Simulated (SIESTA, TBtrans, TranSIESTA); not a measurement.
# 3 layers of Pt in Fe(100), on the host's in-plane sites: electron transport, part 4 of 4

Aim: the magnetoresistance of 3 layers of Pt in Fe(100), on the host's in-plane sites. The current runs along the third cell vector; the first and last atoms are layers of the leads.

SIESTA 5.4.2, TranSIESTA 5.4.2 and TBtrans 5.4.2; LDA, numerical atomic orbitals (SZP), PseudoDojo norm-conserving files converted to PSML; Green functions with half-infinite leads (the session's first sound run).

So far, conductance (G₀): step 4 (T(E) at 0 V, case parallel) 0.592.

### Step 6. The junction at zero bias, case antiparallel

This step: LDA, numerical atomic orbitals (SZP), PseudoDojo norm-conserving files converted to PSML; open system by non-equilibrium Green functions (TranSIESTA 5.4.2).

System of this step: 3 layers of Pt in Fe(100), on the host's in-plane sites, antiparallel. The cell holds 20 atoms: 17 Fe and 3 Pt. Cell: a = 2.830 Å, b = 2.830 Å, c = 29.914 Å, α = 90.0°, β = 90.0°, γ = 90.0°. Regions: left electrode layer, 6 atoms (6 Fe); scattering region, 8 atoms (5 Fe and 3 Pt); right electrode layer, 6 atoms (6 Fe). The structure's axis is c.

Changed here: antiparallel.

The input, DEV.fdf:

```
SystemLabel DEV
NumberOfAtoms 20
NumberOfSpecies 2
%block ChemicalSpeciesLabel
  1 26 Fe
  2 78 Pt
%endblock ChemicalSpeciesLabel
LatticeConstant 1.0 Ang
%block LatticeVectors
  2.830000 0.000000 0.000000
  0.000000 2.830000 0.000000
  0.000000 0.000000 29.914491
%endblock LatticeVectors
AtomicCoordinatesFormat Ang
%block AtomicCoordinatesAndAtomicSpecies
  0.000000 0.000000 0.707500 1
  1.415000 1.415000 2.122500 1
  0.000000 0.000000 3.537500 1
  1.415000 1.415000 4.952500 1
  0.000000 0.000000 6.367500 1
  1.415000 1.415000 7.782500 1
  0.000000 0.000000 9.197500 1
  1.415000 1.415000 10.612500 1
  0.000000 0.000000 12.296582 2
  1.415000 1.415000 14.249746 2
  0.000000 0.000000 16.202909 2
  1.415000 1.415000 17.886991 1
  0.000000 0.000000 19.301991 1
  1.415000 1.415000 20.716991 1
  0.000000 0.000000 22.131991 1
  1.415000 1.415000 23.546991 1
  0.000000 0.000000 24.961991 1
  1.415000 1.415000 26.376991 1
  0.000000 0.000000 27.791991 1
  1.415000 1.415000 29.206991 1
%endblock AtomicCoordinatesAndAtomicSpecies
%block DM.InitSpin
  1 2.50
  2 2.50
  3 2.50
  4 2.50
  5 2.50
  6 2.50
  7 2.50
  8 2.50
  12 -2.50
  13 -2.50
  14 -2.50
  15 -2.50
  16 -2.50
  17 -2.50
  18 -2.50
  19 -2.50
  20 -2.50
%endblock DM.InitSpin
XC.Functional LDA
XC.Authors PW92
PAO.BasisSize SZP
PAO.EnergyShift 0.01 Ry
PAO.SplitNorm 0.15
Mesh.Cutoff 300 Ry
ElectronicTemperature 300 K
Spin polarized
MaxSCFIterations 200
SCF.MustConverge true
SCF.DM.Tolerance 0.002
SCF.H.Tolerance 0.03 eV
TS.SCF.DM.Tolerance 0.0001
TS.SCF.H.Tolerance 2.205e-04 Ry
SCF.Mixer.Method Pulay
SCF.Mixer.Weight 0.05
SCF.Mixer.History 10
WriteMullikenPop 1
%block kgrid.MonkhorstPack
  10 0 0 0.0
  0 10 0 0.0
  0 0 2 0.0
%endblock kgrid.MonkhorstPack
%block TS.Elecs
  Left
  Right
%endblock TS.Elecs
%block TS.Elec.Left
  HS ELEC.TSHS
  DM-init bulk
  chemical-potential Left
  semi-inf-direction -A3
  electrode-position 1
  bulk true
  Eta 0.0001 eV
  Out-of-core true
  tbt.Out-of-core false
%endblock TS.Elec.Left
%block TS.Elec.Right
  HS ELECR.TSHS
  DM-init bulk
  chemical-potential Right
  semi-inf-direction +A3
  electrode-position end -1
  bulk true
  Eta 0.0001 eV
  Out-of-core true
  tbt.Out-of-core false
%endblock TS.Elec.Right
%block TS.ChemPots
  Left
  Right
%endblock TS.ChemPots
%block TS.ChemPot.Left
  mu V/2
  contour.eq
    begin
      C-Left
      T-Left
    end
%endblock TS.ChemPot.Left
%block TS.Contour.C-Left
  part circle
  from -120.0 eV + V/2 to -10 kT + V/2
  points 40
  method g-legendre
%endblock TS.Contour.C-Left
%block TS.Contour.T-Left
  part tail
  from prev to inf
  points 10
  method g-fermi
%endblock TS.Contour.T-Left
%block TS.ChemPot.Right
  mu -V/2
  contour.eq
    begin
      C-Right
      T-Right
    end
%endblock TS.ChemPot.Right
%block TS.Contour.C-Right
  part circle
  from -120.0 eV - V/2 to -10 kT - V/2
  points 40
  method g-legendre
%endblock TS.Contour.C-Right
%block TS.Contour.T-Right
  part tail
  from prev to inf
  points 10
  method g-fermi
%endblock TS.Contour.T-Right
TS.Elecs.Neglect.Principal true
TS.Contours.Eq.Pole 2.5 eV
%block TS.Contours.nEq
  neq
%endblock TS.Contours.nEq
%block TS.Contour.nEq.neq
  part line
  from -|V|/2 - 5 kT to |V|/2 + 5 kT
  delta 0.02 eV
  method mid-rule
%endblock TS.Contour.nEq.neq
Diag.ParallelOverK true
SaveElectrostaticPotential true
DM.UseSaveDM true
SolutionMethod transiesta
TS.Voltage 0 eV
TS.SCF.dQ.Converge false
TS.Contours.nEq.Eta 0.005 eV
```

Command:

```bash
$ OMP_NUM_THREADS=1 mpirun -n 4 siesta DEV.fdf > antiparallel.scf0.out
```

The log of the run:

```text
[...]
initatomlists: Number of atoms, orbitals, and projectors:     20   260   402
siesta: k-grid: Number of k-points = 116
ts: Voltage                                         =    0.0000 Volts
Attempting to read DM, EDM from TSDE file... Failed...
Attempting to read DM from file... Failed...
InitMesh: MESH = 30 x 30 x 320 = 288000
[...]
iscf     Eharris(eV)        E_KS(eV)     FreeEng(eV)     dDmax    Ef(eV) dHmax(eV)
[...]
ts-scf:   26   -85035.877757   -85035.863177   -85035.863177  0.000184 -4.305073  0.004475
[...]
ts-scf:   28   -85035.861642   -85035.861371   -85035.861371  0.000083 -4.305073  0.005814
ts-q:   133.522    95.533     0.487    95.533     0.474  0.156E-01 -0.208E+01
ts-scf:   29   -85035.854805   -85035.858110   -85035.858110  0.000035 -4.305073  0.001166
[...]
SCF Convergence by DM+H criterion
max |DM_out - DM_in|         :     0.0000352999
max |H_out - H_in|      (eV) :     0.0011662312
     Q(TS) - Q(dev)          :     0.0156423906
SCF cycle converged after 29 iterations
Total charge                  [Q]  :    161.96767    164.04797    326.01564
Excess charge                [dQ]  :  1.56424E-02
siesta:         Total =  -68576.308333
siesta:         Fermi =      -4.305073
Job completed
```

Run time: 8.7 min. Hardware: 4 MPI ranks of Arm Neoverse V1, shared host; peak memory 0.93 GiB.

Numbers from this step:

- orbitals: 260
- excess charge of the open region: 0.0156 e

The open region is not held to a fixed charge; it ends 0.016 electron over neutrality, which is small.

### Step 7. T(E) at 0 V, case antiparallel

This step: LDA, numerical atomic orbitals (SZP), PseudoDojo norm-conserving files converted to PSML; open system by non-equilibrium Green functions (TBtrans 5.4.2).

The input, TBT.fdf:

```
TS.Voltage 0 eV
%block TBT.k
  18 0 0 0.0
  0 18 0 0.0
  0 0 1 0.0
%endblock TBT.k
%block TBT.Contour.line
  from -1.02 eV to 1.02 eV
  delta 0.04 eV
  method mid-rule
%endblock TBT.Contour.line
TBT.T.Bulk true
TBT.DOS.Gf true
TBT.T.Eig 0
TBT.Elecs.Eta 0.0001 eV
%include DEV.fdf
```

Command:

```bash
$ OMP_NUM_THREADS=1 mpirun -n 4 tbtrans TBT.fdf > antiparallel.tbt0.out
```

The log of the run:

```text
[set-up: chosen lines alone; mixer, timer, moment and ruler lines and repeats of a warning are left out throughout]
                           *  WELCOME TO TBtrans  *
reinit: Reading from file TBT.fdf
reinit: System Label: DEV
tbt: Number of transport k-points = 164
tbt: Electronic temperature (reference)             =  300.0000 K
tbt: No applied bias
tbt:           >> Electrodes <<
tbt: >> Left
tbt:   Chemical shift                               =    0.000000 eV
tbt:   Electronic temperature                       =  300.000000 K
[...]
Left principal cell is perfect!
 Right principal cell is perfect!
Region (8): [A]-device
  [ 7 -- 14 ]
  [ 1 -- 6 ]
  [ 7 -- 10 ]
  [ 15 -- 20 ]
  [ 11 -- 14 ]
Region (2): [TRI] device region
tbt: [memory] sum of electrode and sparse: 6.152 MB
tbt: Estimated file size of DEV.TBT_UP.nc: 8.401 MB
[...]
Currents (ensure entire Fermi function window):
Left -> Right, V [V] / I [A]:  0.00000     V /  0.00000     A
Left -> Right, V [V] / P [W]:  0.00000     V /  0.00000     W
[...]
tbt: Estimated file size of DEV.TBT_DN.nc: 8.401 MB
[...]
Currents (ensure entire Fermi function window):
Left -> Right, V [V] / I [A]:  0.00000     V /  0.00000     A
Left -> Right, V [V] / P [W]:  0.00000     V /  0.00000     W
```

The job ended after 3.5 min (4 MPI ranks; peak memory 0.26 GiB).

This step gave:

* transmission of spin up: 0.1386
* transmission of spin down: 0.1388
* conductance: 0.1526 G₀
* conductance per area: 1.48e14 S/m²

Each spin. Table of transmission by energy, zero at the Fermi level:

| energy (eV) | up | down |
| --- | --- | --- |
| -1.000 | 0.357 | 0.357 |
| -0.840 | 0.463 | 0.457 |
| -0.680 | 0.468 | 0.466 |
| -0.640 | 0.494 | 0.487 |
| -0.520 | 0.414 | 0.418 |
| -0.400 | 0.327 | 0.324 |
| -0.240 | 0.247 | 0.244 |
| -0.080 | 0.165 | 0.164 |
| 0.000 | 0.139 | 0.139 |
| 0.080 | 0.194 | 0.195 |
| 0.120 | 0.213 | 0.214 |
| 0.240 | 0.169 | 0.170 |
| 0.400 | 0.205 | 0.204 |
| 0.520 | 0.222 | 0.222 |
| 0.680 | 0.354 | 0.352 |
| 0.840 | 0.433 | 0.429 |
| 0.920 | 0.477 | 0.478 |
| 1.000 | 0.472 | 0.475 |

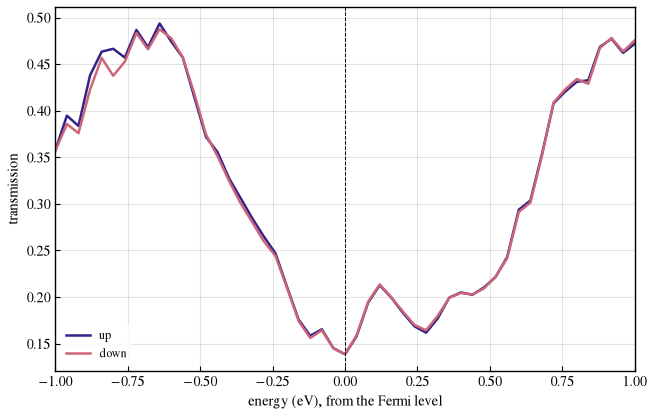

Transmission against energy.

The conductance is 0.153 G0, 0.26 times that of the case parallel. That is a thermal mean; T at the Fermi level itself gives 0.139 G0, and T(E) is not smooth near it. Per area that is a resistance of 0.00677 Ω µm².

### Step 8. Magnetoresistance

This step: magnetoresistance from the two alignments (SIESTA post-processed).

The two alignments give the magnetoresistance, (G parallel − G antiparallel) / G antiparallel.

Numbers from this step:

```
conductance, parallel     : 0.5921 G₀
conductance, antiparallel : 0.1526 G₀
magnetoresistance         : 288.0 %
```

### Step 9. What came out

- conductance, parallel: 0.592 G₀
- conductance, antiparallel: 0.153 G₀
- magnetoresistance: 288 %

Turning one lead's moments takes the conductance from 0.592 to 0.153 G0, a magnetoresistance of (0.5921 − 0.1526) / 0.1526 = 288 %. In the case parallel the junction passes 42 % of what the lead's channels allow. Its spin polarisation (up − down)/(up + down) at the Fermi level is 79 %, and it runs from 68 to 81 % within 0.08 eV. The geometry stands as built, unrelaxed; at zero bias the first case bears forces up to 0.53 eV/Å on atoms away from the electrode layers. In the case antiparallel T(E), summed over spins, doesn't run one way near the Fermi level; it lies from 0.28 to 0.39 within 0.08 eV. The transverse mesh and the energy step were not refined, so the conductance is not shown to be converged. TranSIESTA warns that the electrodes have fewer than the 20 k-points along the current that it recommends. The film keeps the host's in-plane lattice and layer stacking, a strained phase that need not be stable. On a (100) face fcc and bcc stackings are joined by the ratio c/a, 1 for bcc and 1.41 for fcc; the thickest film has 1.38. Moments are collinear throughout. Spin-orbit coupling is left out. Of the session's 8 records, 1 is not shown: repeated electrode runs and relaxations, cycles of the same form as earlier ones, some side tests of settings, or summaries that rest on unsound runs.

[Logs are printed without paths, hosts, clocks, repeated set-up lines and the standing remarks that a program may print on its own settings, such as how far it seeks lower states.]

[Hosts, paths, dates, database ids (printed as entryN), source tags and the programs' standing remarks are cut or masked in the printed files.]

[The hand estimate by Mott's formula is printed only where it lies within 25 % of the full integral.]
